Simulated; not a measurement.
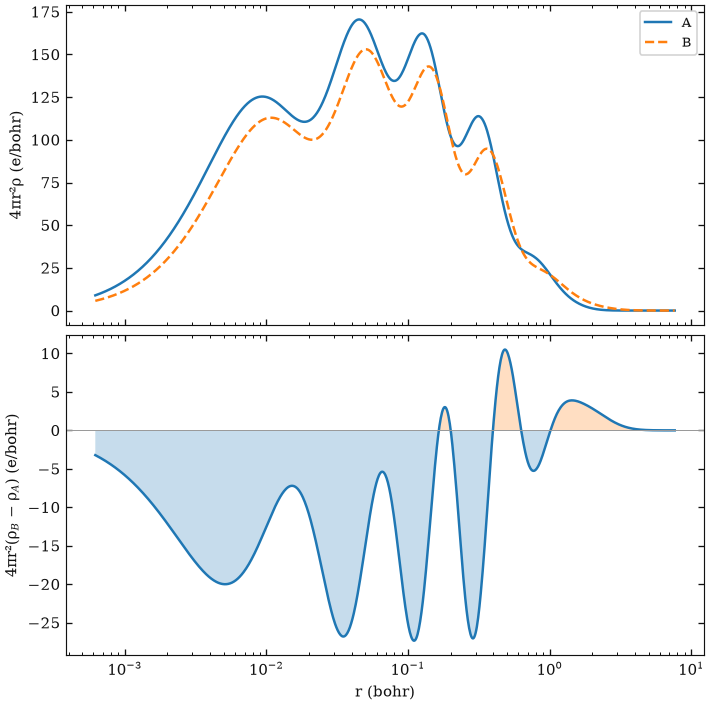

Two nuclei with the same 80 electrons, [Xe] 4f14 5d10 6s2, were computed: Ra⁸⁺; Tl⁺. Method: scalar-relativistic Kohn-Sham, LDA (Slater exchange, Perdew-Wang correlation), spin-unpolarised, spherical densities, finite nucleus; computed with the in-house radial solver.

The plot shows both radial densities and the radial density of run B less that of run A; on the logarithmic r axis, areas aren't charges.

Q: Assign A and B and describe the change of the density.

Answer: A is Ra⁸⁺; B is Tl⁺. B holds 7.0 electrons more than A where the difference is positive (most at r = 0.49 bohr) and 7.0 electrons fewer where it is negative (most at r = 0.11 bohr), with no net change. The larger nuclear charge draws every shell in.

Timing: of two timed runs behind this, the shorter needed 1.4 s of wall time and the longer 1.5 s, on one thread (processor not recorded).
